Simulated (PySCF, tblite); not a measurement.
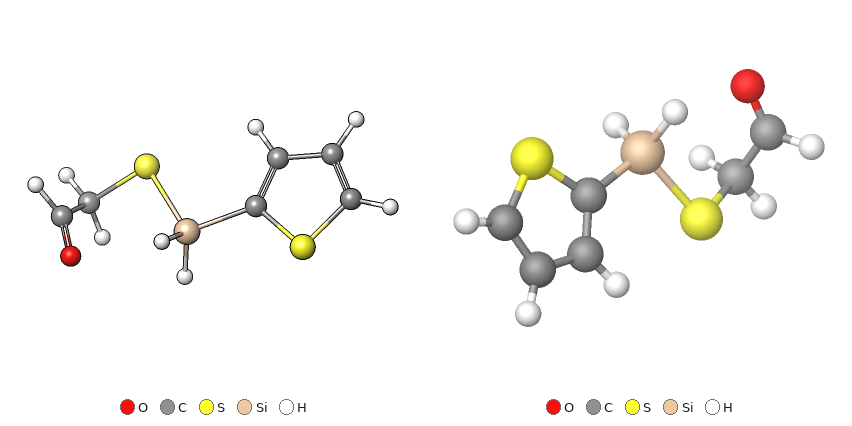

Two views of one molecule.

Computed geometry: GFN2-xTB optimisation. A GFN2-xTB frequency run at this geometry shows a minimum.

Give the formula.

Answer. C₆H₈OS₂Si, 18 atoms: 6 carbon, 8 hydrogen, 1 oxygen, 2 sulfur and 1 silicon.

Name functional groups in it.

Answer. Among them: aldehyde, Si–H bond.

Give the symmetry (Schoenflies symbol).

Answer. C1.

The parts below concern this one geometry. Atoms keep their numbers from picture to picture.

**Quadrupole coupling**

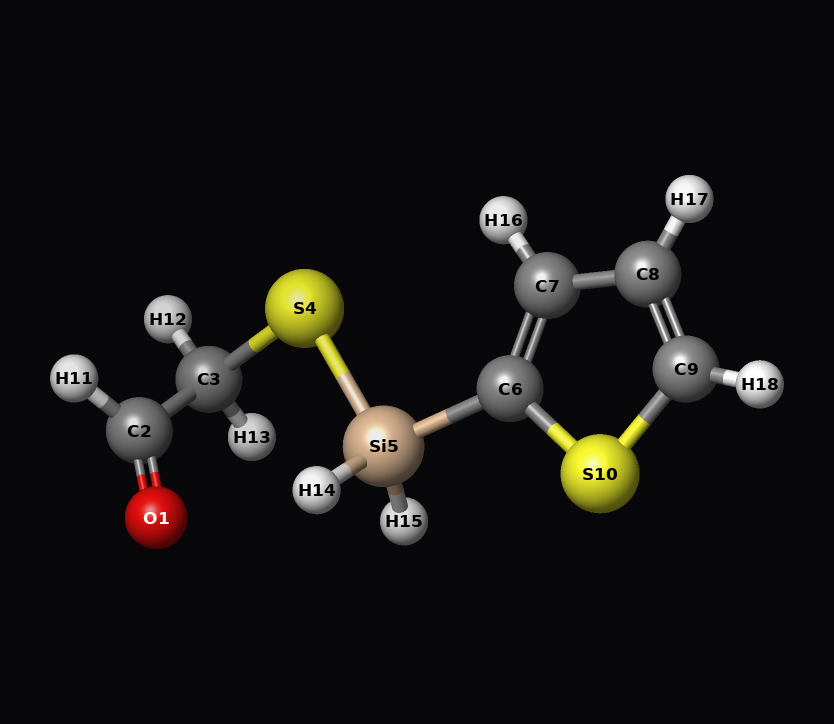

A GFN2-xTB frequency run at this geometry shows a minimum. Electric field gradients from the ground-state density, PBE0/pcSseg-1 (PySCF 2.14.0), non-relativistic apart from any core potentials.

Give the largest field-gradient component, the quadrupole coupling constant and the asymmetry for 17O at O1 (Q = −25.6 mb), 33S at S4 (Q = −67.81 mb), 33S at S10 (Q = −67.81 mb), 2H at H11 (Q = 2.86 mb), 2H at H12 (Q = 2.86 mb), 2H at H13 (Q = 2.86 mb), 2H at H14 (Q = 2.86 mb).

| atom | V_zz (a.u.) | e²qQ/h (MHz) | η |
| --- | --- | --- | --- |
| O1 | −1.942 | 11.68 | 0.49 |
| S4 | −2.284 | 36.4 | 0.99 |
| S10 | 1.837 | −29.3 | 0.52 |
| H11 | 0.275 | 0.185 | 0.03 |
| H12 | 0.311 | 0.209 | 0.01 |
| H13 | 0.306 | 0.205 | 0.02 |
| H14 | 0.164 | 0.111 | 0.05 |

**Ring current**

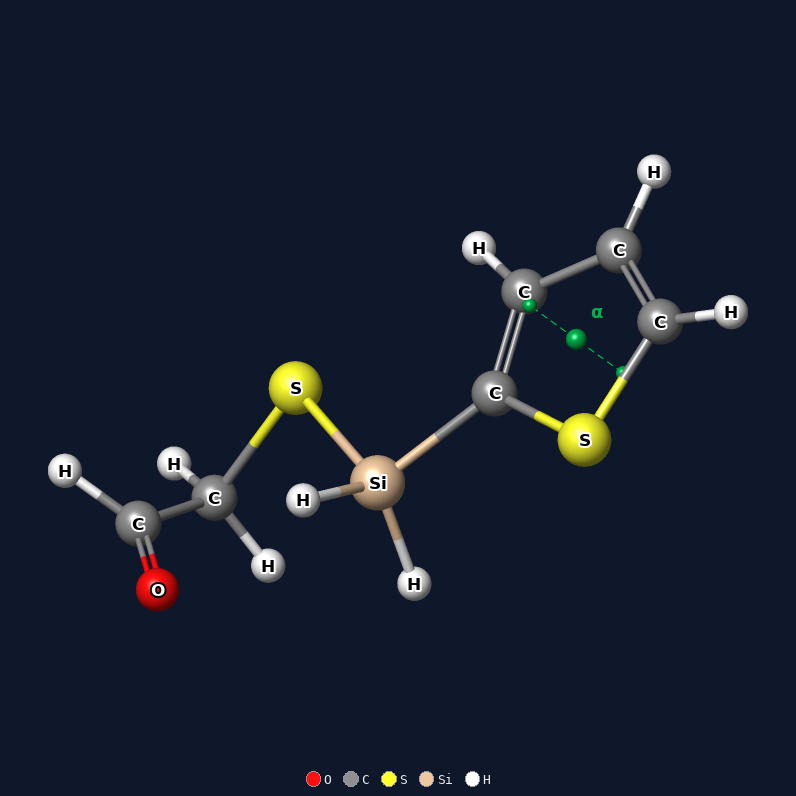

The small points mark where nucleus-independent chemical shifts (NICS) were computed: at the centre of each lettered ring and 1 Å above and below it. A GFN2-xTB frequency run at this geometry shows a minimum. Level of theory: GIAO PBE0/pcSseg-1 NMR shielding, non-relativistic, gas phase (PySCF 2.14.0).

Give NICS(0), NICS(1) and the out-of-plane component NICS(1)zz for each ring (means of the two sides).

| ring | members | NICS(0) | NICS(1) | NICS(1)zz |
| --- | --- | --- | --- | --- |
| α | C4S | −12.7 | −11.8 | −28.0 |

Values in ppm.

What do the values say about the ring currents?

Answer. Ring α: diatropic, as in an aromatic ring. NICS is one index among several.

**Electronic properties**

A GFN2-xTB frequency run at this geometry shows a minimum. Properties computed with PBE0/pcSseg-1, gas phase (PySCF 2.14.0).

What is the HOMO energy (Kohn–Sham orbital)?

Answer. −7.10 eV.

Give the LUMO energy (Kohn–Sham orbital) at this level.

Answer. −1.21 eV.

Estimate the dipole moment.

Answer. 1.89 D.

**NMR shielding**

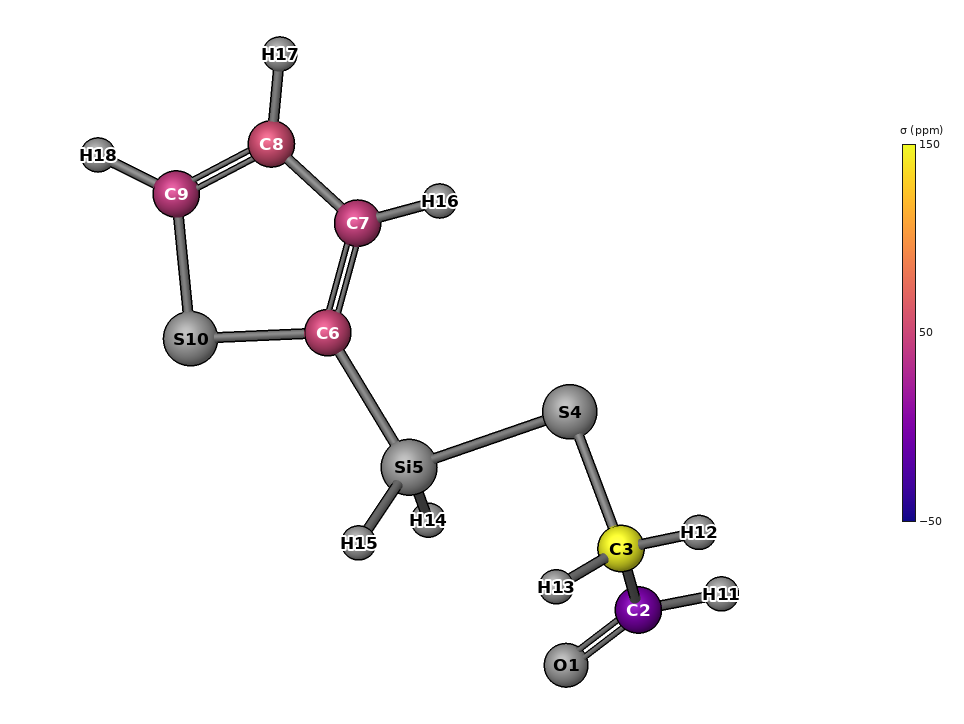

Atoms are coloured by their isotropic NMR shieldings (C only, the others grey). A GFN2-xTB frequency run at this geometry shows a minimum. Properties computed with GIAO PBE0/pcSseg-1 NMR shielding, non-relativistic, gas phase (PySCF 2.14.0).

Which C atom is the most shielded (lowest chemical shift)?

Answer. C3 (147.0 ppm).

Which C atom is the least shielded (highest chemical shift)?

Answer. C2 (−1.8 ppm).

How wide is the range of C shifts?

Answer. 148.8 ppm.

List the isotropic NMR shieldings of the C atoms.

| atom | σ (ppm) |
| --- | --- |
| C2 | −1.8 |
| C3 | 147.0 |
| C6 | 50.1 |
| C7 | 45.6 |
| C8 | 55.4 |
| C9 | 43.5 |

The geometry is semi-empirical. Around Si such bond lengths and angles can be off by a tenth of an ångström or more and by several degrees, and values that hang on the shape move with them.

Wall times with 18 atoms in the input: PBE0/pcSseg-1 NMR shielding in PySCF, 59 s, on one thread of Arm Neoverse V1. The hosts were shared with other jobs, which can slow a run.
